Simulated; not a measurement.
# SnI2 (1T monolayer): the PBE gap against the k mesh of the density

Aim: see how gap, energy and time of SnI2 (1T monolayer) follow the k mesh of the density.

Program: an electronic-structure code. Level of theory: DFT, PBE, plane waves, PAW. Results are calculated unless marked as measured.

### Step 1. Set-up

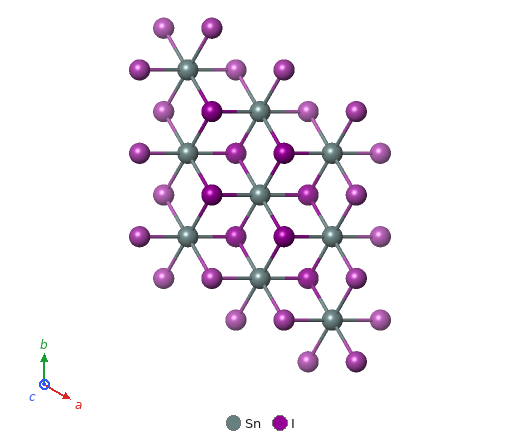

The starting structure, seen from above (tin teal, iodine purple). 2×2×1 cells are drawn. Some periodic images of atoms are drawn too.

The cell holds 3 atoms: 1 Sn and 2 I. Its edges and angles: a = 4.575 Å, b = 4.575 Å, c = 30.510 Å, α = 90.0°, β = 90.0°, γ = 120.0°. Vacuum lies along c.

The structure was relaxed with PBE. The runs that relaxed it are not among those shown. Spin-orbit coupling is left out unless a step names it. The default PAW set here is soft_2. Its files were made with PBE. The Coulomb interaction is cut off across the vacuum.

### Step 2. k mesh of the density: 3×3×1

Input file input.yaml:

```yaml
crystal:
  lattice:
    - [4.5754504877, 0.0, 0.0]
    - [-2.2877252439, 3.9624563561, 0.0]
    - [0.0, 0.0, 30.5097945232]
  atoms:
    - { symbol: Sn, position: [0.0, 0.0, 0.2949872374] }
    - { symbol: I, position: [0.3333333333, 0.6666666667, 0.3554831171] }
    - { symbol: I, position: [0.6666666667, 0.3333333333, 0.2344913577] }
  periodic: [true, true, false]
kpoints:
  mp_grid: { grid: [3, 3, 1] }
  band_path:
    path:
      - [0.0, 0.0, 0.0]
      - [0.5, 0.0, 0.0]
      - [0.3333333333, 0.3333333333, 0.0]
      - [0.1333333333, 0.1333333333, 0.0]
      - [0.05, 0.0, 0.0]
    npoints: 1
hamiltonian:
  xc: pbe
scf:
  occupations: { method: fixed }
  n_extra_bands: 5
output:
  eigenvalues: true
  forces: true
  stress: true
```

Launch:

```bash
dft run input.yaml --threads 3 --pin off --max-ram 92160MiB --backend cuda --events-out ev --progress --plain --runs-dir out --devices 1 --max-vram 13GiB  # rebuilt from the run's record
```

Numbers of over 12 decimals in the logs are rounded to 6 here.

Log:

```text
scf.n_extra_bands = 5 over 24 filled bands (N_el = 48.0): the run solves 29 bands
GPUs: using 1 of 1 available (devices: 1).
Engine: dft, x86_64-unknown-linux-gnu
Pseudopotentials: kind: paw
Pseudopotential: Sn, paw, valence charge 14, recommended cutoff 420 eV (normal), Sn.paw
Pseudopotential: I, paw, valence charge 17, recommended cutoff 420 eV (normal), I.paw
Functional definition: PBE
  parameter kappa = 0.804
  parameter beta = 0.066725
  exchange = pbe_x(kappa = kappa, mu = beta*pi^2/3)
  correlation = pbe_c(beta = beta)
device memory: the entry about to start is reckoned to put 5.9 GiB on a device that reports 53.0 GiB free (of which the cap on the GPU budget leaves the run 13.0 GiB)
GPU FFT provider: cuFFT
GPU libraries: cuBLAS 13.8.2, cuFFT 12.4.0, cuSOLVER 12.3.4
Crystal: 3 atoms, lattice volume = 553.143 Å³
Basis set: ecut = 420 eV, 10871 PW (Γ), exchange–correlation on 64×64×432 points (8 copies of the dense FFT grid, shifted against one another)
Bands: 29, of which v1, the nominal top of the filled ones, is band 24 counted from 1 (23 counted from 0)
Symmetry: 12 space group operations
Space group: P-3m1 (ITA 164), of the structure as read, at distance tolerance 8.2e-5 Å
k-points: 3 of 9
Non-local potential: Sn, projectors of the file, l = 0: 2, l = 1: 2, l = 2: 2, l = 3: 2
Non-local potential: I, projectors of the file, l = 0: 2, l = 1: 2, l = 2: 2, l = 3: 2
PAW form: soft (Blöchl's): semilocal exchange-correlation on the pseudo side does not see the compensation charge
PAW one-centre angular grid: Sn, 590 points (default); XC on 64 Gauss nodes
PAW one-centre angular grid: I, 590 points (default); XC on 64 Gauss nodes
Initial density: superposition of atomic densities (neutral atoms: chi_scale 0, normalization atom), corrected by the library's trained network
Initial wavefunctions: pseudopotential atomic-orbital guess
GPU buffer pool allocated for 221184 grid points (all kernels)
GPU transforms: local potential and band sums: pruned to the plane-wave sphere, on 30×30×216
Functional: x = pbe(κ = 0.804, μ = 0.219515), c = pbe(β = 0.066725)
SCF iter   1: F=—  HF=-21051.629075 eV  |F-HF|=—  |Δ(HF+E_count)|=         —  Δρ=6.02e-4  dr2=8.24e-3  ethr=1.77e-3  ⟨swp⟩=6.3  Hψ=359  notcnv=0  defer=7
preconditioner: auto → Resta (q_TF=auto, 1.815 Å⁻¹)  ε∞=1.6  [insulator: Δε(μ)=2.132 eV  Ē_g=8.855 eV  n_scr=70 (ndim 8)  ℏωp=6.7 eV  f_vac=0.756  ε∞_Penn≈1.6  vacuum switching on, ρ_ref=5.7e-3 e/Å³]
SCF iter   2: F=—  HF=-21051.625315 eV  |F-HF|=—  |Δ(HF+E_count)|=   3.76e-3  Δρ=3.16e-4  dr2=9.20e-4  ethr=1.72e-5  ⟨swp⟩=4.3  Hψ=206  notcnv=0  defer=8
SCF iter   3: F=—  HF=-21051.625489 eV  |F-HF|=—  |Δ(HF+E_count)|=   1.74e-4  Δρ=1.44e-4  dr2=1.65e-4  ethr=1.92e-6  ⟨swp⟩=2.7  Hψ=136  notcnv=0  defer=8
SCF iter   4: F=—  HF=-21051.625612 eV  |F-HF|=—  |Δ(HF+E_count)|=   1.23e-4  Δρ=4.81e-5  dr2=1.98e-5  ethr=3.43e-7  ⟨swp⟩=2.7  Hψ=140  notcnv=0  defer=8
SCF iter   5: F=—  HF=-21051.626139 eV  |F-HF|=—  |Δ(HF+E_count)|=   5.27e-4  Δρ=1.83e-5  dr2=1.82e-6  ethr=4.13e-8  ⟨swp⟩=3.7  Hψ=191  notcnv=0  defer=8
SCF iter   6: F=—  HF=-21051.626142 eV  |F-HF|=—  |Δ(HF+E_count)|=   2.92e-6  Δρ=4.99e-6  dr2=1.30e-7  ethr=3.80e-9  ⟨swp⟩=2.0  Hψ=156  notcnv=0  defer=8
SCF iter   7: F=-21051.626142 eV  HF=-21051.626142 eV  |F-HF|=3.76e-8  |Δ(HF+E_count)|=   9.54e-8  Δρ=1.06e-6  dr2=7.96e-9  ethr=2.08e-10  ⟨swp⟩=23.7  Hψ=683  notcnv=0
SCF 1 converged in 7 iterations: F = -21051.626142 eV  dr2 = 7.96e-9
[...]
device memory: the entry about to start is reckoned to put 3.8 GiB on a device that reports 53.0 GiB free (of which the cap on the GPU budget leaves the run 13.0 GiB)
NSCF: frozen V_eff on 5 k-points
SCF converged after 7 iterations
Free energy (F): -21051.626142 eV
Harris-Foulkes:  -21051.626142 eV  (|F-HF|=3.76e-8)
Internal energy: -21051.626142 eV  (E = F + TS)
E sigma→0 (E₀):  -21051.626142 eV
Fermi energy:    -6.110919 eV
--- Per-component energies (eV) ---
  E_band       = -1453.525841
  E_kinetic    = 560.100180
  E_local      = -71295.284404  (includes V_loc(G=0)·N_el)
  E_nonlocal   = -215.203372
  E_hartree    = 35514.111677
  E_xc         = -638.413480
  E_vxc        = -352.087773  (∫ρ·V_xc dr)
  E_paw        = -13763.255417  (= ΣΔE_a)
  E_vpaw       = -1179.272939  (= ΣTr[D̂ρ^β])
  E_aug_tail   = -0.000020  (compensation charges beyond the density's cutoff)
  E_ewald      = 28786.318694
  E_smearing   = -0.000000  (= −TS)
  E_closure    = -0.000000  (closes the sum)
  Σ components = -21051.626142   (vs F -21051.626142, Δ=0.00e0)
--- Forces (eV/Å), atoms counted from 1 ---
  atom   1  Sn    -0.00000000     0.00000000     0.00000000
  atom   2  I     -0.00000000    -0.00000000    -0.04146419
  atom   3  I      0.00000000     0.00000000     0.04146419
  max |Σ_I F_I| component: 6.94e-18 eV/Å
--- 2D stress c σ (N/m, compression-positive) ---
       -0.066365      -0.000000       0.000000
       -0.000000      -0.066365      -0.000000
        0.000000       0.000000       0.000000
  P = ½ c Tr σ = -0.0664 N/m
--- Band table (eV) ---
  k-point 0: bands = [... 20 lower, -7.1498, -6.9733, -6.9733, -6.3962, -3.9549, -3.0837, -3.0837, -0.5992, ... 1 higher]
  k-point 1: bands = [... 20 lower, -7.8793, -7.2256, -7.0113, -6.3319, -3.2190, -2.5025, -2.2439, -0.5127, ... 1 higher]
  k-point 2: bands = [... 20 lower, -8.5260, -7.2807, -7.2807, -6.1109, -2.4768, -2.4768, -1.9917, 0.7899, ... 1 higher]
```

Wall time 4.3 s (1 × NVIDIA H100 80GB HBM3 (shared by 6 runs) with 3 threads of AMD EPYC 7R13 (Zen 3), shared host); peak memory 1.1 GiB.

Numbers from this step:

| Quantity | Value |
| --- | --- |
| gap | 2.045 eV |
| valence top at | k = (0.133, 0.133, 0.000) |
| conduction bottom at | Γ |
| least direct gap | 2.435 eV |

The gap is indirect, with the least direct gap 0.39 eV higher.

### Step 3. k mesh of the density: 6×6×1 (the default)

input.yaml, the sections that differ from step 2:

```yaml
kpoints:
  mp_grid: { grid: [6, 6, 1] }
  band_path:
    path:
      - [0, 0, 0]
      - [0.5, 0, 0]
      - [0.3333333333333, 0.3333333333333, 0]
      - [0, 0, 0]
    npoints: 10
scf:
  occupations: { method: fermi_dirac, width: 0.02 }
  n_extra_bands: 5
output:
  eigenvalues: true
  forces: true
  stress: true
  write_density: true
  write_potential: true
  elf: true
  volumetric_format: npy
# crystal, hamiltonian: as in step 2
```

Log:

```text
[...]
GPUs: using 1 of 1 available (devices: 1).
[...]
GPU FFT provider: cuFFT
GPU libraries: cuBLAS 13.8.2, cuFFT 12.4.0, cuSOLVER 12.3.4
Crystal: 3 atoms, lattice volume = 553.143 Å³
Basis set: ecut = 420 eV, 10871 PW (Γ), exchange–correlation on 64×64×432 points (8 copies of the dense FFT grid, shifted against one another)
[...]
k-point 0: bands = [... 20 lower, -7.1559, -6.9798, -6.9798, -6.3965, -3.9583, -3.0906, -3.0906, -0.6000, ... 1 higher]
  k-point 1: bands = [... 20 lower, -7.4841, -7.2933, -6.9293, -6.0365, -3.4747, -2.9087, -2.8475, -0.3432, ... 1 higher]
  k-point 2: bands = [... 20 lower, -7.8858, -7.2261, -7.0177, -6.3368, -3.2228, -2.5090, -2.2477, -0.5199, ... 1 higher]
  k-point 6: bands = [... 20 lower, -8.5318, -7.2833, -7.2833, -6.1168, -2.4817, -2.4817, -1.9947, 0.7851, ... 1 higher]
[key lines of the parts left out:]
SCF converged after 7 iterations
Free energy (F): -21051.620110 eV
Fermi energy:    -4.971533 eV
P = ½ c Tr σ = 0.0133 N/m
```

Run time: 5.5 s. Hardware: 1 × NVIDIA H100 80GB HBM3 (shared by 6 runs) with 3 threads; peak memory 1.2 GiB; 9.2 s of CPU time.

This step gave:

```yaml
gap: 2.046 eV
valence_top_at: k = (0.133, 0.133, 0.000)
conduction_bottom_at: Γ
least_direct_gap: 2.433 eV
```

The gap is 2.046 eV, +0.001 eV from the run before at this level.

### Step 4. k mesh of the density: 12×12×1

input.yaml, the sections that differ from step 3:

```yaml
kpoints:
  mp_grid: { grid: [12, 12, 1] }
  band_path:
    path:
      - [0.0, 0.0, 0.0]
      - [0.5, 0.0, 0.0]
      - [0.3333333333, 0.3333333333, 0.0]
      - [0.1333333333, 0.1333333333, 0.0]
      - [0.05, 0.0, 0.0]
    npoints: 1
scf:
  occupations: { method: fixed }
  n_extra_bands: 5
output:
  eigenvalues: true
  forces: true
  stress: true
# crystal, hamiltonian: as in step 3
```

Log:

```text
[...]
GPUs: using 1 of 1 available (devices: 1).
[...]
GPU FFT provider: cuFFT
GPU libraries: cuBLAS 13.8.2, cuFFT 12.4.0, cuSOLVER 12.3.4
Crystal: 3 atoms, lattice volume = 553.143 Å³
Basis set: ecut = 420 eV, 10871 PW (Γ), exchange–correlation on 64×64×432 points (8 copies of the dense FFT grid, shifted against one another)
[...]
k-point 0: bands = [... 20 lower, -7.1563, -6.9803, -6.9803, -6.3967, -3.9582, -3.0905, -3.0905, -0.5992, ... 1 higher]
  k-point 1: bands = [... 20 lower, -7.2725, -7.1280, -6.9412, -6.2020, -3.7483, -3.1168, -3.0204, -0.4769, ... 1 higher]
  k-point 2: bands = [... 20 lower, -7.4845, -7.2938, -6.9298, -6.0368, -3.4747, -2.9087, -2.8475, -0.3425, ... 1 higher]
  k-point 18: bands = [... 20 lower, -8.5321, -7.2838, -7.2838, -6.1172, -2.4818, -2.4818, -1.9948, 0.7849, ... 1 higher]
[key lines of the parts left out:]
SCF converged after 6 iterations
Free energy (F): -21051.621056 eV
Fermi energy:    -6.020150 eV
P = ½ c Tr σ = 0.0071 N/m
```

Wall time 10 s (1 × NVIDIA H100 80GB HBM3 (shared by 6 runs) with 3 threads); peak memory 1.1 GiB.

Numbers from this step:

| Item | Value |
| --- | --- |
| gap | 2.046 eV |
| valence top at | k = (0.133, 0.133, 0.000) |
| conduction bottom at | Γ |
| least direct gap | 2.433 eV |

The gap is 2.046 eV, as in the run before at this level.

### Step 5. The series

Differences are against the last row; a negative gap means that bands overlap, and a run with a band path holds that path's time. Times are wall times on 1 × NVIDIA H100 80GB HBM3 (shared by 6 runs) with 3 threads of AMD EPYC 7R13 (Zen 3), shared host, good to a factor of about two.

```csv
k mesh of the density,gap (eV),direct gap (eV),gap error (eV),energy error (meV/atom),irreducible k,time
3×3×1,2.045,2.435,−0.001,−1.7,3,4.3 s
6×6×1,2.046,2.433,−0.0004,+0.3,7,5.5 s
12×12×1,2.046,2.433,+0.000,+0.0,19,10 s
```

### Step 6. Outcome

```json
{"3×3×1": "2.045 eV", "6×6×1": "2.046 eV", "12×12×1": "2.046 eV"}
```

In words: The gap holds to 0.02 eV from 3×3×1 on, the cheapest setting tried. At 3×3×1 the gap is off by −0.001 eV and the energy by −2 meV/atom. The gap is read over the mesh and added points near the edges, so meshes differ mainly through the density and, for a hybrid, the exchange operator.

[Paths, hosts, dates, memory and timing lines, banners, echoed tables and standing remarks are left out of the program output.]

[Logs are printed without paths, hosts, clocks, repeated set-up lines and the standing remarks that a program may print on its own settings, such as how far it seeks lower states.]

[Runs of the session that timed out or met a known fault of the program may be left out.]

[Cells called generated may have been cut or substituted from an entry of the Crystallography Open Database or the Materials Project.]

[Hosts, paths, dates, database ids (printed as entryN), source tags and the programs' standing remarks are cut or masked in the printed files.]
